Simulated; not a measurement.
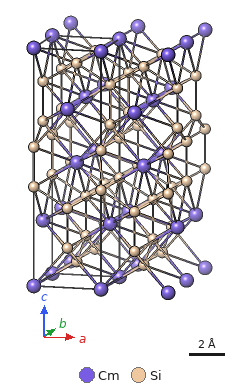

A crystal of CmSi₂ (built on the ThSi2 type) (coarse preliminary run), before the relaxation. A ball-and-stick model of the conventional cell (2 times the calculation's cell), repeated 2 × 2 × 1 with one cell outlined, seen slightly off an axis. Lengths and directions refer to the drawn axes.

All numbers below come from DFT PBE, scalar-relativistic, plane waves, PAW.

Input
```yaml
crystal:
  lattice:
    - [-2.0403465109, 2.0403465109, 7.0942343782]
    - [2.0403465109, -2.0403465109, 7.0942343782]
    - [2.0403465109, 2.0403465109, -7.0942343782]
  atoms:
    - { symbol: Cm, position: [0.0, 0.0, 0.0], spin: 7.19 }
    - { symbol: Cm, position: [0.75, 0.25, 0.5], spin: 7.19 }
    - { symbol: Si, position: [0.4165, 0.4165, 0.0] }
    - { symbol: Si, position: [0.1665, 0.6665, 0.5] }
    - { symbol: Si, position: [0.3335, 0.8335, 0.5] }
    - { symbol: Si, position: [0.5835, 0.5835, 0.0] }
basis:
  ecutwfc: 420
  ecutrho_ratio: 4
kpoints:
  mp_grid: { grid: [6, 6, 6] }
hamiltonian:
  xc: pbe
scf:
  occupations: { method: gaussian, width: 0.05 }
  lower_state_search: "off"
output:
  forces: true
  stress: true
  eigenvalues: true
  populations: true
magnetization:
  spin_polarized: true
relax:
  f_tol: 0.04
  max_steps: 40
  cell: { stress_tol: 0.4, fix: [volume] }
checkpoint:
  read: start.run
  write: ck
  compress: false
  write_wavefunctions: false
  write_every: 100000
```

Run as
```bash
dft run input.yaml --threads 8 --pin off --max-ram 12288MiB --backend cpu --events-out ev --progress --plain --runs-dir out
```

Predict the outcome.

After 3 accepted moves (4 points after the start) the energy has fallen by 5.4 meV per cell of the calculation. Largest force component: 0.097 eV/Å at the start, 0.0066 eV/Å at the end. The pressure goes from −1.45 to −1.38 GPa. The SCF was repeated once at an unchanged geometry on a basis and grid sized afresh for the cell, which shifted the energy by less than 0.05 meV per cell of the calculation at most. The atoms keep their places relative to the cell (all moves are under 0.005 Å). The drawn cell changes at constant volume: a = b 4.081 → 4.105 Å (+0.6 %), c 14.188 → 14.018 Å (−1.2 %). Among the contacts that change: Si3–Si6 2.369 → 2.344 Å, Cm1–Si4 3.122 → 3.107 Å, Cm1–Si3 3.119 → 3.131 Å. The space group stays I4_1/amd (No. 141). The run may lie on a higher electronic state than the lowest, so the end point isn't shown to be the ground-state structure.

History of the run:

```csv
step,"E − E(0), meV/atom","largest force component, eV/Å","pressure, GPa",note
0,0.00,0.0972,-1.45,
1,-0.44,0.0562,-1.44,
2,-0.59,0.0147,-1.20,
3,-0.90,0.0066,-1.39,
4,-0.91,0.0066,-1.38,"same geometry, new basis"
```

The structure at the end:

```
Cm Si
1.0
    -2.05270    2.05270    7.00913
     2.05270   -2.05270    7.00913
     2.05270    2.05270   -7.00913
Cm Si
2 4
Cartesian
  0.0000 0.0000 0.0000
  0.0000 2.0527 3.5046
  0.0000 0.0000 5.8373
  2.0527 0.0000 2.3327
  2.0527 0.0000 4.6764
  0.0000 0.0000 8.1810
```

The end point in the same view:

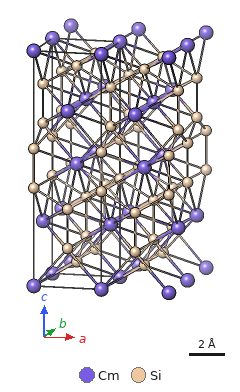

Time and hardware: the PBE fixed-volume relaxation behind this (6 atoms in its input) took 11 s of wall time on 8 threads of Arm Neoverse V2, with a peak memory of 0.7 GiB. The host was shared, so the time is rough. The program was a development build.
